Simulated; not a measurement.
Geometry relaxation of AsH$_{3}$

System: AsH$_{3}$.
Method: RHF/def2-TZVPD.

Figures and captions count atoms from 1; the log counts them from 0 in places.

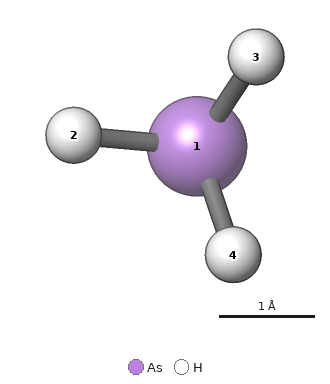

**Figure 1.** The starting structure (ball-and-stick view, seen at a tilt; atoms are numbered from 1 in the order of the input). Bond lengths as drawn: As–H 1.50 Å.

### The input
```yaml
crystal:
  periodic: [false, false, false]
  atoms:
    - { symbol: As, position_ang: [-0.00437, 0.00554, 0.65597] }
    - { symbol: H, position_ang: [1.21652, -0.0297, -0.20795] }
    - { symbol: H, position_ang: [-0.58278, 1.06108, -0.23234] }
    - { symbol: H, position_ang: [-0.62937, -1.03693, -0.21568] }
basis:
  gaussian: { orbitals: def2-TZVPD }
hamiltonian:
  xc: hf
output:
  forces: true
relax:
  f_tol: 0.003
  max_steps: 120
```

Run as:
```bash
dft run input.yaml --threads 1 --pin off --max-ram 2560MiB --backend cpu --events-out ev --progress --plain --runs-dir out
```

### Log
```
The last accepted step is kept in [file] (removed where the run ends without a failure and the disk answers)
Engine: dft, x86_64-unknown-linux-gnu
Functional definition: HF
  exchange = exact_x
  correlation = 0
646 factors; their error is unknown
mean field evaluation 1: about -60841.2908 eV, gradient 8.8e0 eV
mean field evaluation 2: about -60841.7004 eV, gradient 2.8e0 eV
mean field evaluation 4: about -60841.7620 eV, gradient 2.7e-1 eV
mean field evaluation 8: about -60842.7346 eV, gradient 1.4e-1 eV
mean field evaluation 16: about -60842.2660 eV, gradient 9.0e0 eV
mean field -60842.73466600 eV, -2235.9292582886 hartree, gradient 1.1e-5 eV, S^2 0.000000; 0 other end points of the search recorded, 0 dependent functions left out
the calculation of the forces begins
reference -60842.73466600 eV, -2235.9292582886 hartree; 18, 18 occupied and 63, 63 virtual orbitals, 646 factors
relax step   1: F+E_penalty+E_count = -60842.73466600 eV  Δ(F+E_penalty+E_count) = +0.000e0 eV  max|allowed force component| = 5.464e-1 eV/Å  Δτ_max = 0.0000 Å  (28 SCF iters, accepted)
these checks for a lower state are left out or cut short: starts, cluster_reference, orbital_swaps, neighbouring_geometries, increment
646 factors; their error is unknown
mean field -60842.75880934 eV, -2235.9301455400 hartree, gradient 2.3e-5 eV, S^2 0.000000; 0 other end points of the search recorded, 0 dependent functions left out
the calculation of the forces begins
reference -60842.75880934 eV, -2235.9301455400 hartree; 18, 18 occupied and 63, 63 virtual orbitals, 646 factors
relax step   2: F+E_penalty+E_count = -60842.75880934 eV  Δ(F+E_penalty+E_count) = -2.414e-2 eV  max|allowed force component| = 4.173e-1 eV/Å  Δτ_max = 0.1272 Å  (25 SCF iters, accepted)
these checks for a lower state are left out or cut short: starts, cluster_reference, orbital_swaps, neighbouring_geometries, increment
646 factors; their error is unknown
mean field -60842.79634175 eV, -2235.9315248309 hartree, gradient 2.0e-5 eV, S^2 0.000000; 0 other end points of the search recorded, 0 dependent functions left out
the calculation of the forces begins
reference -60842.79634175 eV, -2235.9315248309 hartree; 18, 18 occupied and 63, 63 virtual orbitals, 646 factors
relax step   3: F+E_penalty+E_count = -60842.79634175 eV  Δ(F+E_penalty+E_count) = -3.753e-2 eV  max|allowed force component| = 1.733e-1 eV/Å  Δτ_max = 0.0765 Å  (25 SCF iters, accepted)
these checks for a lower state are left out or cut short: starts, cluster_reference, orbital_swaps, neighbouring_geometries, increment
646 factors; their error is unknown
mean field evaluation 32: about -60842.8018 eV, gradient 7.7e-4 eV
mean field -60842.80181334 eV, -2235.9317259078 hartree, gradient 2.1e-5 eV, S^2 0.000000; 0 other end points of the search recorded, 0 dependent functions left out
the calculation of the forces begins
reference -60842.80181334 eV, -2235.9317259078 hartree; 18, 18 occupied and 63, 63 virtual orbitals, 646 factors
relax step   4: F+E_penalty+E_count = -60842.80181334 eV  Δ(F+E_penalty+E_count) = -5.472e-3 eV  max|allowed force component| = 1.116e-2 eV/Å  Δτ_max = 0.0193 Å  (26 SCF iters, accepted)
these checks for a lower state are left out or cut short: starts, cluster_reference, orbital_swaps, neighbouring_geometries, increment
646 factors; their error is unknown
mean field -60842.80183437 eV, -2235.9317266807 hartree, gradient 2.1e-5 eV, S^2 0.000000; 0 other end points of the search recorded, 0 dependent functions left out
the calculation of the forces begins
reference -60842.80183437 eV, -2235.9317266807 hartree; 18, 18 occupied and 63, 63 virtual orbitals, 646 factors
relax step   5: F+E_penalty+E_count = -60842.80183437 eV  Δ(F+E_penalty+E_count) = -2.103e-5 eV  max|allowed force component| = 4.524e-4 eV/Å  Δτ_max = 0.0012 Å  (26 SCF iters, accepted)
```

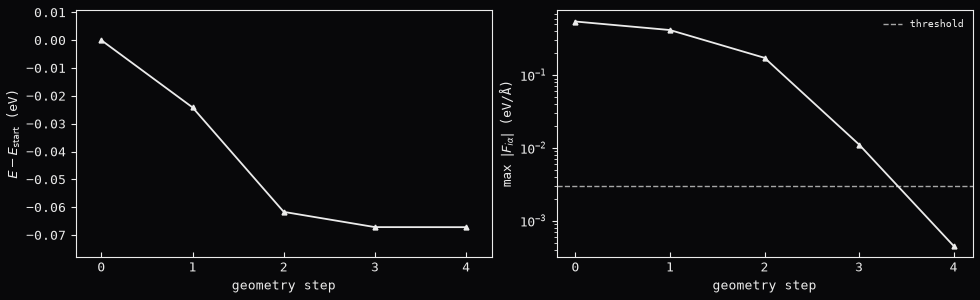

**Figure 2.** Progress of the relaxation, step by step (the first geometry is step 0 here and step 1 in the log).

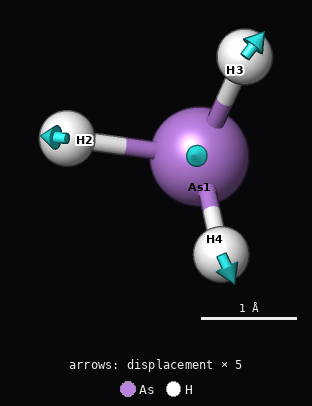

**Figure 3.** The starting structure with the displacements as teal arrows, magnified 5 times (ball-and-stick view, seen at a tilt). The two geometries are laid on each other by the best rigid fit. After 4 geometry steps the energy has fallen by 0.067 eV. The largest force component goes from 0.55 to 0.00045 eV/Å. H4 moves most after the best rigid fit: 0.071 Å. Largest moves by element: H 0.071 Å, As 0.056 Å. Among the contacts that change: As1–H2 1.496 → 1.510 Å. Among the angles that change: H2–As1–H3 89.4° → 94.5°. (Atoms are counted from 1 in the order of the input.)

```
646 factors; their error is unknown
mean field -60842.80183437 eV, -2235.9317266807 hartree, gradient 2.1e-5 eV, S^2 0.000000; 1 other end points of the search recorded, 0 dependent functions left out
the calculation of the forces begins
reference -60842.80183437 eV, -2235.9317266807 hartree; 18, 18 occupied and 63, 63 virtual orbitals, 646 factors
Total energy: -60842.80183437 eV, -2235.9317266807 hartree
Atom 0 at    -0.004926     0.004922     0.600020 Å, force     0.000022    -0.000030     0.000452 eV/Å
Atom 1 at     1.282358    -0.030503    -0.189252 Å, force     0.000087     0.000008    -0.000139 eV/Å
Atom 2 at    -0.613651     1.121911    -0.214278 Å, force    -0.000051     0.000157    -0.000170 eV/Å
Atom 3 at    -0.663781    -1.096340    -0.196490 Å, force    -0.000058    -0.000136    -0.000144 eV/Å
Dipole moment:     0.000775    -0.000773    -0.094364 e Å
```

### Trajectory as extended XYZ (Å, eV, eV/Å), 5 frames, from step=1 to step=5
```
4
Properties=species:S:1:pos:R:3:forces:R:3 step=1 energy=-60842.73467
As   -0.0044    0.0055    0.6560   -0.0046  -0.0013  -0.2737
H     1.2165   -0.0297   -0.2079    0.5464  -0.0086   0.0929
H    -0.5828    1.0611   -0.2323   -0.2570   0.4948   0.0869
H    -0.6294   -1.0369   -0.2157   -0.2848  -0.4849   0.0939
4
Properties=species:S:1:pos:R:3:forces:R:3 step=2 energy=-60842.75881
As   -0.0057    0.0043    0.5526    0.0067   0.0048   0.3073
H     1.3329   -0.0310   -0.1735   -0.4173   0.0054  -0.1021
H    -0.6370    1.1696   -0.1989    0.1946  -0.3837  -0.0987
H    -0.6901   -1.1429   -0.1802    0.2159   0.3736  -0.1065
4
Properties=species:S:1:pos:R:3:forces:R:3 step=3 energy=-60842.79634
As   -0.0041    0.0053    0.6151   -0.0147  -0.0057  -0.0481
H     1.2639   -0.0305   -0.1940    0.1733  -0.0018   0.0110
H    -0.6054    1.1040   -0.2192   -0.0757   0.1559   0.0152
H    -0.6544   -1.0789   -0.2019   -0.0829  -0.1484   0.0219
4
Properties=species:S:1:pos:R:3:forces:R:3 step=4 energy=-60842.80181
As   -0.0049    0.0049    0.6009   -0.0007  -0.0004  -0.0024
H     1.2812   -0.0305   -0.1896    0.0112  -0.0002   0.0006
H    -0.6131    1.1208   -0.2146   -0.0051   0.0098   0.0007
H    -0.6632   -1.0953   -0.1968   -0.0054  -0.0091   0.0011
4
Properties=species:S:1:pos:R:3:forces:R:3 step=5 energy=-60842.80183
As   -0.0049    0.0049    0.6000    0.0000   0.0000   0.0005
H     1.2824   -0.0305   -0.1893    0.0001   0.0000  -0.0001
H    -0.6137    1.1219   -0.2143   -0.0001   0.0002  -0.0002
H    -0.6638   -1.0963   -0.1965   -0.0001  -0.0001  -0.0001
```

### Results in brief

- outcome: converged
- total energy: −60842.8018 eV
- mean-field energy: −60842.8018 eV
- largest force (length of the vector) at the end: under 0.001 eV/Å
- hardware: 1 thread of Intel Xeon (Sapphire Rapids), 16 GiB of memory available, shared host
- wall time: 2.6 s
- peak memory: 0.14 GiB
